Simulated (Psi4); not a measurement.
**InH3F (charge −1): single-point calculation (part 2 of 2)**

InH3F, charge −1, SMILES [H][In-]([H])([H])[F]; DLPNO-MP2/def2-SVPD, RHF, core potentials def2 (Psi4 1.11). The geometry comes from this level: GFN2-xTB.

Geometry of the input (Å):
```
In 0.0017  0.0031  -0.1344
F  0.0095  -0.0193  1.8835
H  1.6439  0.0097  -0.5932
H  -0.8322  1.4253  -0.5650
H  -0.8229  -1.4189  -0.5910
```

### The program's output, continued
```
    Iteration                   Metric       Residual
    @Boys    0   3.8865519353811791E+01              -
    @Boys    1   7.0617921481480224E+01   8.169813E-01
    @Boys    2   7.1588086557109804E+01   1.373823E-02
    @Boys    3   7.1643507652927198E+01   7.741665E-04
    @Boys    4   7.1647685551468030E+01   5.831510E-05
    @Boys    5   7.1650769683053213E+01   4.304580E-05
    @Boys    6   7.1652899084490386E+01   2.971917E-05
    @Boys    7   7.1654860302597271E+01   2.737109E-05
    @Boys    8   7.1655618672930217E+01   1.058366E-05
    @Boys    9   7.1656432249760684E+01   1.135399E-05
    @Boys   10   7.1656715230083961E+01   3.949127E-06
    @Boys   11   7.1656931552024929E+01   3.018865E-06
    @Boys   12   7.1657051581606538E+01   1.675059E-06
    @Boys   13   7.1657092717238214E+01   5.740626E-07
    @Boys   14   7.1657115093580984E+01   3.122698E-07
    @Boys   15   7.1657140133640212E+01   3.494427E-07
    @Boys   16   7.1657153573986733E+01   1.875647E-07
    @Boys   17   7.1657162201093115E+01   1.203942E-07
    @Boys   18   7.1657168296011520E+01   8.505665E-08
    @Boys   19   7.1657171127667382E+01   3.951671E-08
    @Boys   20   7.1657175260345880E+01   5.767292E-08
    @Boys   21   7.1657177690881554E+01   3.391894E-08
    @Boys   22   7.1657180190936046E+01   3.488910E-08
    @Boys   23   7.1657182092281730E+01   2.653392E-08
    @Boys   24   7.1657183981057017E+01   2.635849E-08
    @Boys   25   7.1657185799410854E+01   2.537574E-08
    @Boys   26   7.1657187457336121E+01   2.313690E-08
    @Boys   27   7.1657188929778940E+01   2.054843E-08
    @Boys   28   7.1657190076326884E+01   1.600046E-08
    @Boys   29   7.1657191013930600E+01   1.308457E-08
    @Boys   30   7.1657192379971917E+01   1.906356E-08
    @Boys   31   7.1657193458732564E+01   1.505446E-08
    @Boys   32   7.1657194092161475E+01   8.839711E-09
    @Boys   33   7.1657195019954685E+01   1.294766E-08
    @Boys   34   7.1657195868775716E+01   1.184558E-08
    @Boys   35   7.1657196816866403E+01   1.323092E-08
    @Boys   36   7.1657197766530288E+01   1.325288E-08
    @Boys   37   7.1657198665219923E+01   1.254151E-08
    @Boys   38   7.1657199167137946E+01   7.004433E-09
    @Boys   39   7.1657199785928611E+01   8.635429E-09
    @Boys   40   7.1657200501250770E+01   9.982558E-09
    @Boys   41   7.1657201123895732E+01   8.689217E-09
    @Boys   42   7.1657201535314130E+01   5.741480E-09
    @Boys   43   7.1657202057858726E+01   7.292283E-09
    @Boys   44   7.1657202545754132E+01   6.808742E-09
    @Boys   45   7.1657203055707384E+01   7.116567E-09
    @Boys   46   7.1657203512338555E+01   6.372439E-09
    @Boys   47   7.1657203880801944E+01   5.142029E-09
    @Boys   48   7.1657204326074293E+01   6.213923E-09
    @Boys   49   7.1657204630603729E+01   4.249809E-09
    @Boys   50   7.1657205009054351E+01   5.281404E-09
    @Boys   51   7.1657205265903684E+01   3.584417E-09
    @Boys   52   7.1657205640863054E+01   5.232682E-09
    @Boys   53   7.1657205961421553E+01   4.473500E-09
    @Boys   54   7.1657206154530328E+01   2.694897E-09
    @Boys   55   7.1657206463958971E+01   4.318179E-09
    @Boys   56   7.1657206680170844E+01   3.017308E-09
    @Boys   57   7.1657206941195824E+01   3.642690E-09
    @Boys   58   7.1657207153566503E+01   2.963703E-09
    @Boys   59   7.1657207340499994E+01   2.608719E-09
    @Boys   60   7.1657207463383429E+01   1.714879E-09
    @Boys   61   7.1657207611135334E+01   2.061927E-09
    @Boys   62   7.1657207788274377E+01   2.472034E-09
    @Boys   63   7.1657207954188351E+01   2.315384E-09
    @Boys   64   7.1657208125093632E+01   2.385040E-09
    @Boys   65   7.1657208291246988E+01   2.318725E-09
    @Boys   66   7.1657208493440024E+01   2.821671E-09
    @Boys   67   7.1657208620273110E+01   1.769998E-09
    @Boys   68   7.1657208716347668E+01   1.340752E-09
    @Boys   69   7.1657208828432573E+01   1.564182E-09
    @Boys   70   7.1657208907487046E+01   1.103231E-09
    @Boys   71   7.1657209017256321E+01   1.531866E-09
    @Boys   72   7.1657209128306718E+01   1.549745E-09
    @Boys   73   7.1657209219271351E+01   1.269441E-09
    @Boys   74   7.1657209318767130E+01   1.388496E-09
    @Boys   75   7.1657209403758344E+01   1.186080E-09
    @Boys   76   7.1657209475814597E+01   1.005569E-09
    @Boys   77   7.1657209532644544E+01   7.930807E-10
    @Boys   78   7.1657209576399126E+01   6.106096E-10
    @Boys   79   7.1657209653808437E+01   1.080272E-09
    @Boys   80   7.1657209714492211E+01   8.468621E-10
    @Boys   81   7.1657209786900893E+01   1.010487E-09
    @Boys   82   7.1657209848145840E+01   8.546934E-10
    @Boys   83   7.1657209895528808E+01   6.612450E-10
    @Boys   84   7.1657209948951049E+01   7.455250E-10
    @Boys   85   7.1657209999444987E+01   7.046596E-10
    @Boys   86   7.1657210048501526E+01   6.846002E-10
    @Boys   87   7.1657210097537131E+01   6.843081E-10
    @Boys   88   7.1657210147865428E+01   7.023480E-10
    @Boys   89   7.1657210179154930E+01   4.366553E-10
    @Boys   90   7.1657210213794826E+01   4.834112E-10
    @Boys   91   7.1657210250797888E+01   5.163899E-10
    @Boys   92   7.1657210279926147E+01   4.064945E-10
    @Boys   93   7.1657210298621408E+01   2.608985E-10
    @Boys   94   7.1657210328756491E+01   4.205450E-10
    @Boys   95   7.1657210349345348E+01   2.873243E-10
    @Boys   96   7.1657210377130525E+01   3.877513E-10
    @Boys   97   7.1657210399625740E+01   3.139281E-10
    @Boys   98   7.1657210424084866E+01   3.413352E-10
    @Boys   99   7.1657210441741967E+01   2.464107E-10
    @Boys  100   7.1657210455326975E+01   1.895833E-10
    @Boys  101   7.1657210467240347E+01   1.662550E-10
    @Boys  102   7.1657210482813326E+01   2.173261E-10
    @Boys  103   7.1657210499762371E+01   2.365295E-10
    @Boys  104   7.1657210516327893E+01   2.311773E-10
    @Boys  105   7.1657210526845958E+01   1.467831E-10
    @Boys  106   7.1657210541220579E+01   2.006026E-10
    @Boys  107   7.1657210550202848E+01   1.253505E-10
    @Boys  108   7.1657210563611116E+01   1.871168E-10
    @Boys  109   7.1657210578579509E+01   2.088889E-10
    @Boys  110   7.1657210589828551E+01   1.569841E-10
    @Boys  111   7.1657210599258462E+01   1.315975E-10
    @Boys  112   7.1657210604935443E+01   7.922414E-11
    @Boys  113   7.1657210613479606E+01   1.192366E-10
    @Boys  114   7.1657210621065019E+01   1.058569E-10
    @Boys  115   7.1657210629146945E+01   1.127859E-10
    @Boys  116   7.1657210635573136E+01   8.967962E-11
    @Boys  117   7.1657210641597885E+01   8.407735E-11
    @Boys  118   7.1657210647724270E+01   8.549572E-11
    @Boys  119   7.1657210654588525E+01   9.579294E-11
    @Boys  120   7.1657210661409451E+01   9.518827E-11
    @Boys  121   7.1657210665688169E+01   5.971092E-11
    @Boys  122   7.1657210671181858E+01   7.666624E-11
    @Boys  123   7.1657210676052358E+01   6.796944E-11
    @Boys  124   7.1657210680121722E+01   5.678931E-11
    @Boys  125   7.1657210683873330E+01   5.235494E-11
    @Boys  126   7.1657210688492469E+01   6.446161E-11
    @Boys  127   7.1657210693822364E+01   7.438044E-11
    @Boys  128   7.1657210696741856E+01   4.074248E-11
    @Boys  129   7.1657210699774694E+01   4.232425E-11
    @Boys  130   7.1657210703040093E+01   4.556971E-11
    @Boys  131   7.1657210706095427E+01   4.263819E-11
    @Boys  132   7.1657210708734965E+01   3.683563E-11
    @Boys  133   7.1657210712085345E+01   4.675565E-11
    @Boys  134   7.1657210713707883E+01   2.264306E-11
    @Boys  135   7.1657210716070551E+01   3.297181E-11
    @Boys  136   7.1657210718538565E+01   3.444194E-11
    @Boys  137   7.1657210720188047E+01   2.301907E-11
    @Boys  138   7.1657210722424395E+01   3.120897E-11
    @Boys  139   7.1657210724380832E+01   2.730272E-11
    @Boys  140   7.1657210726202891E+01   2.542743E-11
    @Boys  141   7.1657210727341948E+01   1.589591E-11
    @Boys  142   7.1657210728899287E+01   2.173318E-11
    @Boys  143   7.1657210730016772E+01   1.559487E-11
    @Boys  144   7.1657210731307060E+01   1.800641E-11
    @Boys  145   7.1657210732971777E+01   2.323167E-11
    @Boys  146   7.1657210734183025E+01   1.690337E-11
    @Boys  147   7.1657210735211748E+01   1.435618E-11
    @Boys  148   7.1657210735994511E+01   1.092371E-11
    @Boys  149   7.1657210737052395E+01   1.476313E-11
    @Boys  150   7.1657210737953932E+01   1.258124E-11
    @Boys  151   7.1657210738724501E+01   1.075355E-11
    @Boys  152   7.1657210739331632E+01   8.472704E-12
    @Boys  153   7.1657210740205272E+01   1.219194E-11
    @Boys  154   7.1657210741074266E+01   1.212709E-11
    @Boys  155   7.1657210741580499E+01   7.064652E-12
    @Boys  156   7.1657210742091337E+01   7.128907E-12
    @Boys  157   7.1657210742826351E+01   1.025736E-11
    @Boys  158   7.1657210743580634E+01   1.052628E-11
    @Boys  159   7.1657210744270316E+01   9.624729E-12
    @Boys  160   7.1657210745017764E+01   1.043089E-11
    @Boys  161   7.1657210745403560E+01   5.383914E-12
    @Boys  162   7.1657210745733067E+01   4.598380E-12
    @Boys  163   7.1657210746191865E+01   6.402670E-12
    @Boys  164   7.1657210746631620E+01   6.136925E-12
    @Boys  165   7.1657210747116409E+01   6.765392E-12
    @Boys  166   7.1657210747510319E+01   5.497153E-12
    @Boys  167   7.1657210747886211E+01   5.245687E-12
    @Boys  168   7.1657210748167103E+01   3.919937E-12
    @Boys  169   7.1657210748515524E+01   4.862340E-12
    @Boys  170   7.1657210748910956E+01   5.518373E-12
    @Boys  171   7.1657210749216404E+01   4.262629E-12
    @Boys  172   7.1657210749489280E+01   3.808086E-12
    @Boys  173   7.1657210749670753E+01   2.532510E-12
    @Boys  174   7.1657210749972762E+01   4.214636E-12
    @Boys  175   7.1657210750240665E+01   3.738675E-12
    @Boys  176   7.1657210750485206E+01   3.412642E-12
    @Boys  177   7.1657210750750423E+01   3.701193E-12
    @Boys  178   7.1657210750956054E+01   2.869649E-12
    @Boys  179   7.1657210751130464E+01   2.433947E-12
    @Boys  180   7.1657210751270867E+01   1.959374E-12
    @Boys  181   7.1657210751474310E+01   2.839108E-12
    @Boys  182   7.1657210751658155E+01   2.565629E-12
    @Boys  183   7.1657210751783225E+01   1.745389E-12
    @Boys  184   7.1657210751923571E+01   1.958580E-12
    @Boys  185   7.1657210752067925E+01   2.014506E-12
    @Boys  186   7.1657210752248290E+01   2.517041E-12
    @Boys  187   7.1657210752338941E+01   1.265065E-12
    @Boys  188   7.1657210752436740E+01   1.364819E-12
    @Boys  189   7.1657210752584064E+01   2.055954E-12
    @Boys  190   7.1657210752710256E+01   1.761056E-12
    @Boys  191   7.1657210752807288E+01   1.354110E-12
    @Boys  192   7.1657210752905101E+01   1.365017E-12
    @Boys  193   7.1657210752989641E+01   1.179789E-12
    @Boys  194   7.1657210753074750E+01   1.187721E-12
    @Boys  195   7.1657210753165657E+01   1.268635E-12
    @Boys  196   7.1657210753251846E+01   1.202794E-12
    @Boys  197   7.1657210753327533E+01   1.056237E-12
    @Boys  198   7.1657210753392150E+01   9.017481E-13

    Boys Localizer converged.

  ==> Forming Local MO Domains <==

    Auxiliary BFs per Local MO:
      Average =  201 AUX BFs (2 atoms)
      Min     =  153 AUX BFs (2 atoms)
      Max     =  263 AUX BFs (5 atoms)

    Projected AOs per Local MO:
      Average =   79 PAOs (5 atoms)
      Min     =   79 PAOs (5 atoms)
      Max     =   79 PAOs (5 atoms)

    Local MOs per Local MO:
      Average =   12 LMOs
      Min     =   12 LMOs
      Max     =   12 LMOs

    Screened 0 of 144 LMO pairs (0.00 %)
             0 pairs met overlap criteria
             12 pairs met energy criteria

    Screened LMO pair energy =  0.000000000000

  ==> Merging LMO Domains into LMO Pair Domains <==

    Auxiliary BFs per Local MO pair:
      Average =  232 AUX BFs (3 atoms)
      Min     =  153 AUX BFs (2 atoms)
      Max     =  263 AUX BFs (5 atoms)

    Local MOs per Local MO pair:
      Average =   12 LMOs
      Min     =   12 LMOs
      Max     =   12 LMOs

    Projected AOs per Local MO pair:
      Average =   79 PAOs (5 atoms)
      Min     =   79 PAOs (5 atoms)
      Max     =   79 PAOs (5 atoms)

    Coefficient sparsity in AO -> LMO transform:   0.00 %
    Coefficient sparsity in AO -> PAO transform:   0.00 %
    Coefficient sparsity in combined transforms:   0.00 %

    Storing transformed LMO/PAO integrals in sparse format.
    Required memory: 0.002 GiB (0.00 % reduction from dense format)

  ==> Transforming 3-Index Integrals to LMO/PAO basis <==

  ==> Forming Pair Natural Orbitals <==

    Natural Orbitals per Local MO pair:
      Avg:  30 NOs
      Min:   8 NOs
      Max:  46 NOs

    PNO truncation energy = -0.000065287938

  ==> Local MP2 <==

    E_CONVERGENCE = 1.00e-06
    R_CONVERGENCE = 1.00e-06

                     Corr. Energy    Delta E     Max R
  @LMP2 iter   0:  -0.332079354067 -3.321e-01  1.152e-03
  @LMP2 iter   1:  -0.335673881926 -3.595e-03  3.413e-04
  @LMP2 iter   2:  -0.335823388615 -1.495e-04  8.539e-05
  @LMP2 iter   3:  -0.335840806171 -1.742e-05  2.118e-05
  @LMP2 iter   4:  -0.335841595050 -7.889e-07  2.381e-06
  @LMP2 iter   5:  -0.335841612613 -1.756e-08  6.943e-07

  Total DLPNO-MP2 Correlation Energy:  -0.335906900551
    MP2 Correlation Energy:            -0.335841612613
    LMO Truncation Correction:          0.000000000000
    PNO Truncation Correction:         -0.000065287938

	total time  =          0 seconds =       0.00 minutes

    Psi4 run time: 0:00:01.08
```

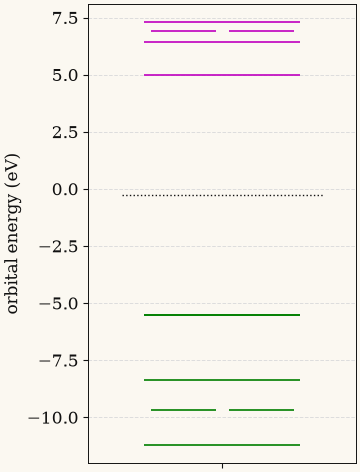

*Orbital energies near the frontier (SCF reference); the dotted line parts filled from empty levels, and levels within 0.02 eV of each other stand side by side.*

Highest filled −5.51 eV, lowest empty 4.99 eV, 10.50 eV apart.

### Results in brief

```csv
quantity,value
outcome,converged
total energy,−290.679343 hartree
SCF energy,−290.343436 hartree
MP2 energy,−290.679343 hartree
correlation energy,−0.335907 hartree
basis functions,79
HOMO of the SCF reference,−5.51 eV
LUMO of the SCF reference,4.99 eV
hardware,"1 thread of Intel Xeon (Granite Rapids), 12 GiB of memory available, shared host"
wall time,1.8 s
peak memory,0.23 GiB
```

Settings noted for this run: print set to 2.
